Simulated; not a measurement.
Run report: Si2H5OF, molecular dynamics (part 1 of 4)

System: Si2H5OF.
Method: RKS PBE0-D4/6-31G.

It belongs to a series of runs on one base structure; here: dynamics from the start. Figures and captions count atoms from 1; the log counts them from 0 in places.

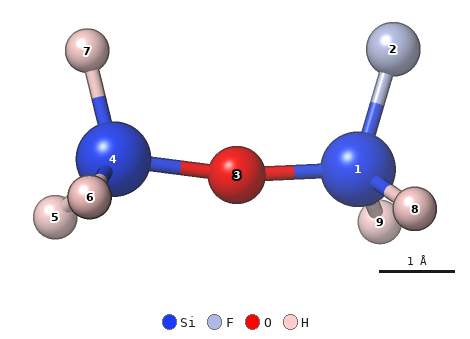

The input geometry (ball-and-stick view, seen at a tilt; atoms are numbered from 1 in the order of the input). Bond lengths as drawn: F–Si 1.69 Å, H–Si 1.50 Å and O–Si 1.66 to 1.69 Å.

**Key numbers**

| quantity | value |
| --- | --- |
| outcome | finished |
| mean temperature over the second half | 555 K |
| trajectory | 166 steps, 166 fs |
| ensemble | nvt_langevin |
| temperature in the input | 500.0 K |
| time step | 1.0 fs |
| potential energy (last step) | −20587.3533 eV |
| mean-field energy (last step) | −20587.2133 eV |
| largest force (length of the vector) (last step) | 1.727 eV/Å |
| hardware | 1 thread of Intel Xeon (Granite Rapids), 32 GiB of memory available, shared host |
| wall time | 4 min |
| peak memory | 0.13 GiB |

So short a trajectory is not equilibrated. The logged temperature at the start can lie below the typed one, since it is counted over all degrees of freedom.

**Input**
```yaml
crystal:
  periodic: [false, false, false]
  atoms:
    - { symbol: Si, position_ang: [-0.193722, 0.025616, 0.007098] }
    - { symbol: F, position_ang: [-0.11679, 0.079608, 1.697212] }
    - { symbol: O, position_ang: [1.161488, -0.720891, -0.598715] }
    - { symbol: Si, position_ang: [2.618883, -1.514728, -0.93595] }
    - { symbol: H, position_ang: [2.326283, -2.761549, -1.721464] }
    - { symbol: H, position_ang: [3.494962, -0.603155, -1.747827] }
    - { symbol: H, position_ang: [3.313559, -1.874368, 0.346525] }
    - { symbol: H, position_ang: [-0.237293, 1.443155, -0.472363] }
    - { symbol: H, position_ang: [-1.407271, -0.775988, -0.347516] }
basis:
  gaussian: { orbitals: "6-31G" }
hamiltonian:
  xc: pbe0
  dispersion: d4
md:
  timestep: 1.0
  n_steps: 166
  ensemble: nvt_langevin
  temperature: 500.0
  initial_velocities: maxwell_boltzmann
  seed: 951471
  friction: 0.05
```

Command:
```bash
dft run input.yaml --threads 1 --pin off --max-ram 2048MiB --backend cpu --events-out ev --progress --plain --runs-dir out
```

**What the program printed**
```
Engine: dft, x86_64-unknown-linux-gnu
Functional definition: PBE0
  parameter a = 0.25
  parameter kappa = 0.804
  parameter beta = 0.06672455060314922
  exchange = (1 - a)*pbe_x(kappa = kappa, mu = beta*pi^2/3) + a*exact_x
  correlation = pbe_c(beta = beta)
647 factors; integrals over basis functions are off by at most 1.6e-4 eV
mean field evaluation 1: about -20582.3607 eV, gradient 5.5e1 eV
mean field evaluation 2: about -20570.9929 eV, gradient 9.5e1 eV
mean field evaluation 4: about -20587.4009 eV, gradient 5.6e0 eV
mean field evaluation 8: about -20587.5034 eV, gradient 5.8e-2 eV
mean field -20587.50342166 eV, -756.5767960349 hartree, gradient 1.8e-5 eV, S^2 0.000000; 0 other end points of the search recorded, 0 dependent functions left out
the calculation of the forces begins
reference -20587.50345326 eV, -756.5767971963 hartree; 25, 25 occupied and 29, 29 virtual orbitals, 647 factors
md step     0: t =     0.00 fs  T =   444.4 K  F+E_penalty+E_count = -20587.64290398 eV  E_kin = 0.517040 eV  (24 SCF iters)
these checks for a lower state are left out or cut short: starts, cluster_reference, orbital_swaps, neighbouring_geometries, increment
647 factors; integrals over basis functions are off by at most 1.7e-4 eV
mean field evaluation 16: about -20587.4273 eV, gradient 9.8e-1 eV
mean field -20587.48536832 eV, -756.5761325869 hartree, gradient 1.0e-5 eV, S^2 0.000000; 0 other end points of the search recorded, 0 dependent functions left out
the calculation of the forces begins
reference -20587.48539994 eV, -756.5761337489 hartree; 25, 25 occupied and 29, 29 virtual orbitals, 647 factors
md step     1: t =     1.00 fs  T =   345.7 K  F+E_penalty+E_count = -20587.62506424 eV  E_kin = 0.402181 eV  (29 SCF iters, 3 dispersion substeps)
[... from here on the SCF iterations and repeated set-up lines of each step are left out, up to the last step ...]
md step     2: t =     2.00 fs  T =   298.9 K  F+E_penalty+E_count = -20587.58671318 eV  E_kin = 0.347761 eV  (30 SCF iters, 3 dispersion substeps)
md step     3: t =     3.00 fs  T =   299.5 K  F+E_penalty+E_count = -20587.55173978 eV  E_kin = 0.348367 eV  (29 SCF iters, 3 dispersion substeps)
md step     4: t =     4.00 fs  T =   269.4 K  F+E_penalty+E_count = -20587.52152744 eV  E_kin = 0.313455 eV  (29 SCF iters, 3 dispersion substeps)
md step     5: t =     5.00 fs  T =   258.2 K  F+E_penalty+E_count = -20587.49326065 eV  E_kin = 0.300379 eV  (29 SCF iters, 3 dispersion substeps)
md step     6: t =     6.00 fs  T =   208.1 K  F+E_penalty+E_count = -20587.47241039 eV  E_kin = 0.242104 eV  (29 SCF iters, 3 dispersion substeps)
md step     7: t =     7.00 fs  T =   163.0 K  F+E_penalty+E_count = -20587.45330608 eV  E_kin = 0.189568 eV  (22 SCF iters, 3 dispersion substeps)
md step     8: t =     8.00 fs  T =   222.0 K  F+E_penalty+E_count = -20587.42939978 eV  E_kin = 0.258284 eV  (29 SCF iters, 3 dispersion substeps)
md step     9: t =     9.00 fs  T =   254.4 K  F+E_penalty+E_count = -20587.39664800 eV  E_kin = 0.295987 eV  (29 SCF iters, 3 dispersion substeps)
md step    10: t =    10.00 fs  T =   224.6 K  F+E_penalty+E_count = -20587.36075724 eV  E_kin = 0.261329 eV  (29 SCF iters, 3 dispersion substeps)
md step    11: t =    11.00 fs  T =   252.7 K  F+E_penalty+E_count = -20587.34092605 eV  E_kin = 0.293984 eV  (28 SCF iters, 3 dispersion substeps)
md step    12: t =    12.00 fs  T =   298.8 K  F+E_penalty+E_count = -20587.34416278 eV  E_kin = 0.347604 eV  (29 SCF iters, 3 dispersion substeps)
md step    13: t =    13.00 fs  T =   305.2 K  F+E_penalty+E_count = -20587.35970826 eV  E_kin = 0.355009 eV  (29 SCF iters, 3 dispersion substeps)
md step    14: t =    14.00 fs  T =   310.5 K  F+E_penalty+E_count = -20587.38188135 eV  E_kin = 0.361225 eV  (29 SCF iters, 3 dispersion substeps)
md step    15: t =    15.00 fs  T =   406.1 K  F+E_penalty+E_count = -20587.40587523 eV  E_kin = 0.472454 eV  (29 SCF iters, 3 dispersion substeps)
md step    16: t =    16.00 fs  T =   463.9 K  F+E_penalty+E_count = -20587.41806613 eV  E_kin = 0.539643 eV  (25 SCF iters, 3 dispersion substeps)
md step    17: t =    17.00 fs  T =   456.9 K  F+E_penalty+E_count = -20587.40542290 eV  E_kin = 0.531555 eV  (29 SCF iters, 3 dispersion substeps)
md step    18: t =    18.00 fs  T =   398.5 K  F+E_penalty+E_count = -20587.36761911 eV  E_kin = 0.463645 eV  (29 SCF iters, 3 dispersion substeps)
md step    19: t =    19.00 fs  T =   364.6 K  F+E_penalty+E_count = -20587.35120918 eV  E_kin = 0.424151 eV  (29 SCF iters, 3 dispersion substeps)
md step    20: t =    20.00 fs  T =   396.8 K  F+E_penalty+E_count = -20587.37091193 eV  E_kin = 0.461663 eV  (29 SCF iters, 3 dispersion substeps)
md step    21: t =    21.00 fs  T =   337.6 K  F+E_penalty+E_count = -20587.37601067 eV  E_kin = 0.392695 eV  (29 SCF iters, 3 dispersion substeps)
md step    22: t =    22.00 fs  T =   301.1 K  F+E_penalty+E_count = -20587.36371988 eV  E_kin = 0.350296 eV  (28 SCF iters, 3 dispersion substeps)
md step    23: t =    23.00 fs  T =   370.8 K  F+E_penalty+E_count = -20587.36117245 eV  E_kin = 0.431399 eV  (29 SCF iters, 3 dispersion substeps)
md step    24: t =    24.00 fs  T =   399.4 K  F+E_penalty+E_count = -20587.36219623 eV  E_kin = 0.464686 eV  (30 SCF iters, 3 dispersion substeps)
md step    25: t =    25.00 fs  T =   470.7 K  F+E_penalty+E_count = -20587.36410812 eV  E_kin = 0.547593 eV  (29 SCF iters, 3 dispersion substeps)
md step    26: t =    26.00 fs  T =   457.4 K  F+E_penalty+E_count = -20587.36567166 eV  E_kin = 0.532098 eV  (29 SCF iters, 3 dispersion substeps)
md step    27: t =    27.00 fs  T =   487.3 K  F+E_penalty+E_count = -20587.36695954 eV  E_kin = 0.566947 eV  (29 SCF iters, 3 dispersion substeps)
md step    28: t =    28.00 fs  T =   479.6 K  F+E_penalty+E_count = -20587.35660341 eV  E_kin = 0.557896 eV  (29 SCF iters, 3 dispersion substeps)
md step    29: t =    29.00 fs  T =   371.9 K  F+E_penalty+E_count = -20587.34568438 eV  E_kin = 0.432687 eV  (29 SCF iters, 3 dispersion substeps)
md step    30: t =    30.00 fs  T =   418.0 K  F+E_penalty+E_count = -20587.34510049 eV  E_kin = 0.486267 eV  (29 SCF iters, 3 dispersion substeps)
md step    31: t =    31.00 fs  T =   433.3 K  F+E_penalty+E_count = -20587.35129846 eV  E_kin = 0.504090 eV  (29 SCF iters, 3 dispersion substeps)
md step    32: t =    32.00 fs  T =   410.8 K  F+E_penalty+E_count = -20587.34826602 eV  E_kin = 0.477843 eV  (29 SCF iters, 3 dispersion substeps)
md step    33: t =    33.00 fs  T =   385.3 K  F+E_penalty+E_count = -20587.31591584 eV  E_kin = 0.448207 eV  (29 SCF iters, 3 dispersion substeps)
md step    34: t =    34.00 fs  T =   433.1 K  F+E_penalty+E_count = -20587.26455651 eV  E_kin = 0.503835 eV  (25 SCF iters, 3 dispersion substeps)
md step    35: t =    35.00 fs  T =   376.2 K  F+E_penalty+E_count = -20587.20775980 eV  E_kin = 0.437629 eV  (29 SCF iters, 3 dispersion substeps)
md step    36: t =    36.00 fs  T =   383.1 K  F+E_penalty+E_count = -20587.18288567 eV  E_kin = 0.445673 eV  (29 SCF iters, 3 dispersion substeps)
md step    37: t =    37.00 fs  T =   416.4 K  F+E_penalty+E_count = -20587.20485526 eV  E_kin = 0.484389 eV  (23 SCF iters, 3 dispersion substeps)
md step    38: t =    38.00 fs  T =   484.3 K  F+E_penalty+E_count = -20587.26248584 eV  E_kin = 0.563362 eV  (29 SCF iters, 3 dispersion substeps)
md step    39: t =    39.00 fs  T =   540.9 K  F+E_penalty+E_count = -20587.31930439 eV  E_kin = 0.629212 eV  (29 SCF iters, 3 dispersion substeps)
md step    40: t =    40.00 fs  T =   499.0 K  F+E_penalty+E_count = -20587.34193417 eV  E_kin = 0.580483 eV  (29 SCF iters, 3 dispersion substeps)
md step    41: t =    41.00 fs  T =   463.6 K  F+E_penalty+E_count = -20587.34071639 eV  E_kin = 0.539268 eV  (29 SCF iters, 3 dispersion substeps)
md step    42: t =    42.00 fs  T =   456.6 K  F+E_penalty+E_count = -20587.34405143 eV  E_kin = 0.531175 eV  (29 SCF iters, 3 dispersion substeps)
md step    43: t =    43.00 fs  T =   461.5 K  F+E_penalty+E_count = -20587.34605245 eV  E_kin = 0.536926 eV  (29 SCF iters, 3 dispersion substeps)
md step    44: t =    44.00 fs  T =   516.6 K  F+E_penalty+E_count = -20587.34667930 eV  E_kin = 0.600937 eV  (29 SCF iters, 3 dispersion substeps)
md step    45: t =    45.00 fs  T =   654.7 K  F+E_penalty+E_count = -20587.34253235 eV  E_kin = 0.761689 eV  (29 SCF iters, 3 dispersion substeps)
md step    46: t =    46.00 fs  T =   594.5 K  F+E_penalty+E_count = -20587.32538073 eV  E_kin = 0.691564 eV  (29 SCF iters, 3 dispersion substeps)
md step    47: t =    47.00 fs  T =   687.8 K  F+E_penalty+E_count = -20587.30289365 eV  E_kin = 0.800157 eV  (29 SCF iters, 3 dispersion substeps)
md step    48: t =    48.00 fs  T =   626.8 K  F+E_penalty+E_count = -20587.26271968 eV  E_kin = 0.729210 eV  (29 SCF iters, 3 dispersion substeps)
md step    49: t =    49.00 fs  T =   574.1 K  F+E_penalty+E_count = -20587.21489075 eV  E_kin = 0.667818 eV  (30 SCF iters, 3 dispersion substeps)
md step    50: t =    50.00 fs  T =   628.7 K  F+E_penalty+E_count = -20587.18822421 eV  E_kin = 0.731391 eV  (29 SCF iters, 3 dispersion substeps)
md step    51: t =    51.00 fs  T =   520.8 K  F+E_penalty+E_count = -20587.17106838 eV  E_kin = 0.605890 eV  (29 SCF iters, 3 dispersion substeps)
md step    52: t =    52.00 fs  T =   584.6 K  F+E_penalty+E_count = -20587.16314402 eV  E_kin = 0.680146 eV  (25 SCF iters, 3 dispersion substeps)
md step    53: t =    53.00 fs  T =   557.1 K  F+E_penalty+E_count = -20587.15963755 eV  E_kin = 0.648084 eV  (29 SCF iters, 3 dispersion substeps)
md step    54: t =    54.00 fs  T =   556.3 K  F+E_penalty+E_count = -20587.15356557 eV  E_kin = 0.647135 eV  (28 SCF iters, 3 dispersion substeps)
md step    55: t =    55.00 fs  T =   495.5 K  F+E_penalty+E_count = -20587.14226768 eV  E_kin = 0.576463 eV  (27 SCF iters, 3 dispersion substeps)
md step    56: t =    56.00 fs  T =   396.9 K  F+E_penalty+E_count = -20587.13900127 eV  E_kin = 0.461747 eV  (27 SCF iters, 3 dispersion substeps)
md step    57: t =    57.00 fs  T =   417.7 K  F+E_penalty+E_count = -20587.15645530 eV  E_kin = 0.485980 eV  (29 SCF iters, 3 dispersion substeps)
md step    58: t =    58.00 fs  T =   351.2 K  F+E_penalty+E_count = -20587.20034010 eV  E_kin = 0.408602 eV  (29 SCF iters, 3 dispersion substeps)
md step    59: t =    59.00 fs  T =   424.0 K  F+E_penalty+E_count = -20587.26740483 eV  E_kin = 0.493284 eV  (29 SCF iters, 3 dispersion substeps)
md step    60: t =    60.00 fs  T =   453.5 K  F+E_penalty+E_count = -20587.31258119 eV  E_kin = 0.527590 eV  (29 SCF iters, 3 dispersion substeps)
md step    61: t =    61.00 fs  T =   434.9 K  F+E_penalty+E_count = -20587.32107470 eV  E_kin = 0.505917 eV  (29 SCF iters, 3 dispersion substeps)
md step    62: t =    62.00 fs  T =   363.3 K  F+E_penalty+E_count = -20587.29174983 eV  E_kin = 0.422635 eV  (29 SCF iters, 3 dispersion substeps)
md step    63: t =    63.00 fs  T =   417.5 K  F+E_penalty+E_count = -20587.22790809 eV  E_kin = 0.485650 eV  (29 SCF iters, 3 dispersion substeps)
md step    64: t =    64.00 fs  T =   376.6 K  F+E_penalty+E_count = -20587.14467416 eV  E_kin = 0.438063 eV  (28 SCF iters, 3 dispersion substeps)
md step    65: t =    65.00 fs  T =   292.9 K  F+E_penalty+E_count = -20587.10355393 eV  E_kin = 0.340704 eV  (29 SCF iters, 3 dispersion substeps)
md step    66: t =    66.00 fs  T =   275.4 K  F+E_penalty+E_count = -20587.12465705 eV  E_kin = 0.320392 eV  (29 SCF iters, 3 dispersion substeps)
md step    67: t =    67.00 fs  T =   358.8 K  F+E_penalty+E_count = -20587.19676050 eV  E_kin = 0.417387 eV  (29 SCF iters, 3 dispersion substeps)
md step    68: t =    68.00 fs  T =   376.3 K  F+E_penalty+E_count = -20587.29103827 eV  E_kin = 0.437757 eV  (29 SCF iters, 3 dispersion substeps)
md step    69: t =    69.00 fs  T =   442.1 K  F+E_penalty+E_count = -20587.35751178 eV  E_kin = 0.514305 eV  (28 SCF iters, 3 dispersion substeps)
md step    70: t =    70.00 fs  T =   406.6 K  F+E_penalty+E_count = -20587.35459824 eV  E_kin = 0.473029 eV  (25 SCF iters, 3 dispersion substeps)
md step    71: t =    71.00 fs  T =   308.1 K  F+E_penalty+E_count = -20587.30812819 eV  E_kin = 0.358460 eV  (29 SCF iters, 3 dispersion substeps)
md step    72: t =    72.00 fs  T =   355.1 K  F+E_penalty+E_count = -20587.29308234 eV  E_kin = 0.413132 eV  (29 SCF iters, 3 dispersion substeps)
md step    73: t =    73.00 fs  T =   439.4 K  F+E_penalty+E_count = -20587.31170878 eV  E_kin = 0.511119 eV  (29 SCF iters, 3 dispersion substeps)
md step    74: t =    74.00 fs  T =   422.4 K  F+E_penalty+E_count = -20587.31115919 eV  E_kin = 0.491340 eV  (29 SCF iters, 3 dispersion substeps)
md step    75: t =    75.00 fs  T =   348.9 K  F+E_penalty+E_count = -20587.26079587 eV  E_kin = 0.405877 eV  (29 SCF iters, 3 dispersion substeps)
md step    76: t =    76.00 fs  T =   280.8 K  F+E_penalty+E_count = -20587.17749647 eV  E_kin = 0.326687 eV  (29 SCF iters, 3 dispersion substeps)
md step    77: t =    77.00 fs  T =   230.7 K  F+E_penalty+E_count = -20587.11199043 eV  E_kin = 0.268373 eV  (29 SCF iters, 3 dispersion substeps)
md step    78: t =    78.00 fs  T =   164.1 K  F+E_penalty+E_count = -20587.10562665 eV  E_kin = 0.190954 eV  (29 SCF iters, 3 dispersion substeps)
md step    79: t =    79.00 fs  T =   242.1 K  F+E_penalty+E_count = -20587.14599377 eV  E_kin = 0.281634 eV  (29 SCF iters, 3 dispersion substeps)
md step    80: t =    80.00 fs  T =   340.0 K  F+E_penalty+E_count = -20587.18082870 eV  E_kin = 0.395566 eV  (28 SCF iters, 3 dispersion substeps)
md step    81: t =    81.00 fs  T =   431.8 K  F+E_penalty+E_count = -20587.19817755 eV  E_kin = 0.502317 eV  (29 SCF iters, 3 dispersion substeps)
md step    82: t =    82.00 fs  T =   509.6 K  F+E_penalty+E_count = -20587.20650343 eV  E_kin = 0.592785 eV  (28 SCF iters, 3 dispersion substeps)
md step    83: t =    83.00 fs  T =   524.4 K  F+E_penalty+E_count = -20587.20712104 eV  E_kin = 0.610000 eV  (28 SCF iters, 3 dispersion substeps)
md step    84: t =    84.00 fs  T =   521.3 K  F+E_penalty+E_count = -20587.20283576 eV  E_kin = 0.606452 eV  (29 SCF iters, 3 dispersion substeps)
md step    85: t =    85.00 fs  T =   592.1 K  F+E_penalty+E_count = -20587.22349230 eV  E_kin = 0.688797 eV  (29 SCF iters, 3 dispersion substeps)
md step    86: t =    86.00 fs  T =   617.5 K  F+E_penalty+E_count = -20587.26101326 eV  E_kin = 0.718312 eV  (29 SCF iters, 3 dispersion substeps)
md step    87: t =    87.00 fs  T =   507.1 K  F+E_penalty+E_count = -20587.27550253 eV  E_kin = 0.589945 eV  (29 SCF iters, 3 dispersion substeps)
md step    88: t =    88.00 fs  T =   442.4 K  F+E_penalty+E_count = -20587.27780324 eV  E_kin = 0.514647 eV  (25 SCF iters, 3 dispersion substeps)
md step    89: t =    89.00 fs  T =   405.4 K  F+E_penalty+E_count = -20587.28614436 eV  E_kin = 0.471673 eV  (29 SCF iters, 3 dispersion substeps)
md step    90: t =    90.00 fs  T =   432.0 K  F+E_penalty+E_count = -20587.31520811 eV  E_kin = 0.502584 eV  (29 SCF iters, 3 dispersion substeps)
md step    91: t =    91.00 fs  T =   475.0 K  F+E_penalty+E_count = -20587.34130335 eV  E_kin = 0.552578 eV  (29 SCF iters, 3 dispersion substeps)
md step    92: t =    92.00 fs  T =   429.9 K  F+E_penalty+E_count = -20587.34452954 eV  E_kin = 0.500155 eV  (29 SCF iters, 3 dispersion substeps)
md step    93: t =    93.00 fs  T =   396.4 K  F+E_penalty+E_count = -20587.32248508 eV  E_kin = 0.461157 eV  (29 SCF iters, 3 dispersion substeps)
md step    94: t =    94.00 fs  T =   432.7 K  F+E_penalty+E_count = -20587.28957869 eV  E_kin = 0.503339 eV  (29 SCF iters, 3 dispersion substeps)
md step    95: t =    95.00 fs  T =   484.4 K  F+E_penalty+E_count = -20587.27312594 eV  E_kin = 0.563497 eV  (29 SCF iters, 3 dispersion substeps)
md step    96: t =    96.00 fs  T =   607.2 K  F+E_penalty+E_count = -20587.28685205 eV  E_kin = 0.706370 eV  (29 SCF iters, 3 dispersion substeps)
```
